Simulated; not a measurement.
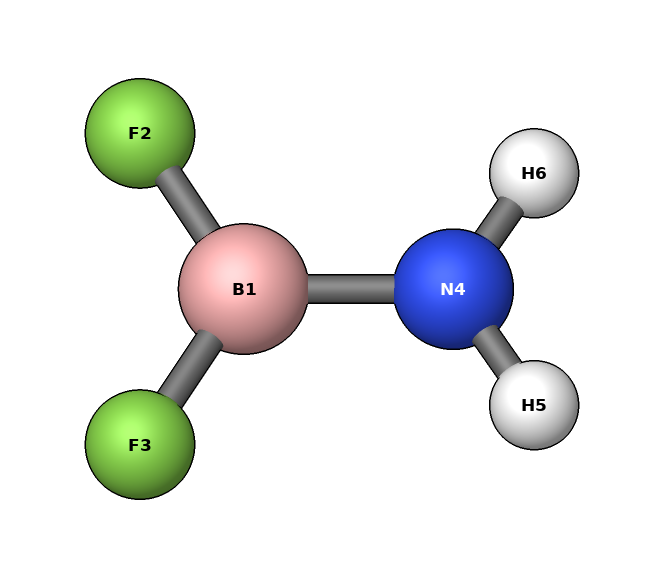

The questions are on Mulliken charges. Computed geometry: PBE0-D4/def2-TZVP optimisation. Method: RKS PBE0-D4/def2-TZVP.

Which atom carries the highest charge (most positive or least negative)?

B1 (0.53 e).

And the lowest?

N4 (−0.50 e).

Give the Mulliken charges atom by atom.

```json
{"atom": "B1", "value (e)": "0.53"}
{"atom": "F2", "value (e)": "−0.27"}
{"atom": "F3", "value (e)": "−0.27"}
{"atom": "N4", "value (e)": "−0.50"}
{"atom": "H5", "value (e)": "0.25"}
{"atom": "H6", "value (e)": "0.25"}
```

Mulliken values depend strongly on the basis set and can even reverse the polarity of a bond.

The PBE0-D4/def2-TZVP relaxation behind this (6 atoms in its input) took 4.3 s on 4 threads of Arm Neoverse V2. The host was shared, so the time is rough. The program was a development build.
